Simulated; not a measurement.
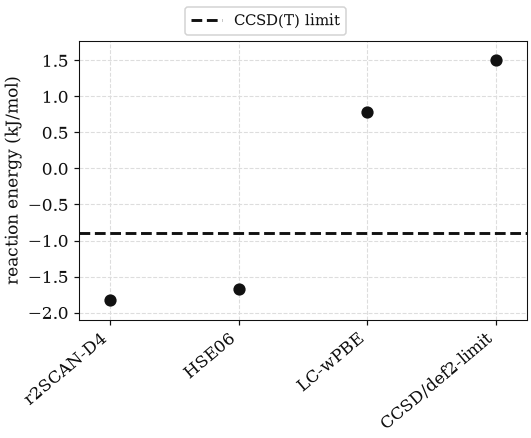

Electronic reaction energy of CH₆BClSi (CB([SiH3])Cl) + H₂S (S) → CH₇BSSi (CB([SiH3])S) + HCl (Cl) (SMILES in brackets) at several levels (functionals in def2-TZVPP unless a basis is named), isolated molecules at PBE0-D4 triple-zeta geometries, minima by their frequencies, no zero-point or thermal terms. The line is frozen-core CCSD(T) at the basis limit (MP2 extrapolated from triple and quadruple zeta, plus CCSD(T) less MP2 in a smaller set). No dispersion term is added to HSE06 and LC-wPBE.

Q: What range do the values span, the line included?

A: From −1.8 kJ/mol (r2SCAN-D4) to 1.5 kJ/mol (CCSD/def2-limit).

Q: Which level comes closest to the line (CCSD(T) limit), and which misses most?

A: Closest HSE06 (−1.7 kJ/mol), against −0.9 kJ/mol; farthest CCSD/def2-limit (1.5 kJ/mol).
